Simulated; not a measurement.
# C3H8BNO: single point in a Gaussian basis in Python

A script is to give a single point in a Gaussian basis; the system is C3H8BNO.

All numbers are computed with an electronic-structure code, driven from Python. Level of theory: Hartree-Fock/6-31G.

## 1. Starting point

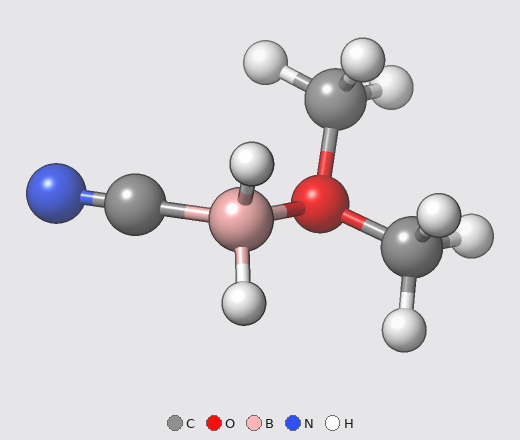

The starting structure, viewed from a chosen angle; carbon grey, oxygen red, boron pink, nitrogen blue, hydrogen white.

No structure file is read: the coordinates are typed or built in the script.

## 2. The script

The input, energy_c3h8bno.py:

```python
"""Single point of C3H8BNO."""

import sys
import warnings

import dft as az
import numpy as np

warnings.simplefilter("ignore", az.DeckWarning)

geometry_ang = [
    ("C", (-1.2104, -0.8265, 0.6016)),
    ("O", (-0.14, 0.1027, 0.4672)),
    ("C", (-0.5953, 1.2088, -0.3079)),
    ("B", (1.0179, -0.5683, -0.2279)),
    ("C", (2.3209, 0.2355, 0.0076)),
    ("N", (3.2939, 0.8365, 0.1834)),
    ("H", (-2.0792, -0.3486, 1.1071)),
    ("H", (-0.9145, -1.6724, 1.2624)),
    ("H", (-1.5548, -1.2352, -0.3791)),
    ("H", (0.2109, 1.9665, -0.4315)),
    ("H", (-0.9655, 0.909, -1.3176)),
    ("H", (-1.4183, 1.7368, 0.2232)),
    ("H", (1.2052, -1.6623, 0.2148)),
    ("H", (0.8293, -0.6827, -1.4033)),
]
geometry = az.Crystal.molecule()
for symbol, xyz in geometry_ang:
    geometry = geometry.atom(symbol, xyz)

base = geometry.calculation().basis(gaussian="6-31G").functional("HF").accuracy("medium").forces()
try:
    data = base.run(threads=1).report
except az.DftError as error:
    sys.exit(f"{type(error).__name__}: {error}")

print("reference energy %16.6f eV" % data["reference_energy_ev"])
print("total energy     %16.6f eV" % data["free_energy_ev"])
print("occupied orbitals outside the frozen core (up, down):", data["n_occupied"], " frozen:", data["n_frozen"], " virtual:", data["n_virtual"])

symbols = [site.symbol for site in geometry.cartesian_sites]
forces = np.array(data["forces_ev_ang"])
print("largest force", round(float(np.linalg.norm(forces, axis=1).max()), 4), "eV/A, rms", round(float(np.sqrt((forces ** 2).mean())), 4))

charges = data["charge_distribution"]
print("dipole moment", round(4.803205 * float(np.linalg.norm(charges["dipole_moment_e_ang"])), 3), "D")
print("Mulliken:", [(s, round(q, 3)) for s, q in zip(symbols, charges["mulliken_charges_e"])])
```

## 3. The run

Command:

```sh
> python energy_c3h8bno.py
```

Standard output:

```text
reference energy     -7403.885494 eV
total energy         -7403.885494 eV
occupied orbitals outside the frozen core (up, down): [23, 23]  frozen: 0  virtual: [47, 47]
largest force 4.1667 eV/A, rms 1.2609
dipole moment 8.996 D
Mulliken: [('C', -0.183), ('O', -0.724), ('C', -0.203), ('B', 0.425), ('C', -0.082), ('N', -0.354), ('H', 0.198), ('H', 0.242), ('H', 0.206), ('H', 0.25), ('H', 0.209), ('H', 0.2), ('H', -0.095), ('H', -0.09)]
```

It took 2.1 s on 1 thread of Arm Neoverse V1, shared host; peak memory 0.2 GiB.

Lines on the test bed's own set-up are left out of the output.

A comment line of the script is reworded here; the code is as run.

## 4. The run's own record

From the engine's report, whether the script printed it or not:

| item | value |
| --- | --- |
| SCF cycles in all | 11 |
| orbitals | 70 |
| total energy (eV) | -7403.88549 |

## 5. Summary of results

```
     quantity          value
 total energy  -7403.8855 eV
largest force     4.167 eV/Å
dipole moment         9.00 D
```

What this shows: Forces reach 4.17 eV/Å, so the atoms aren't at rest. The geometry is a force-field or estimated start, not a minimum of this method, and the basis set is short of its limit.
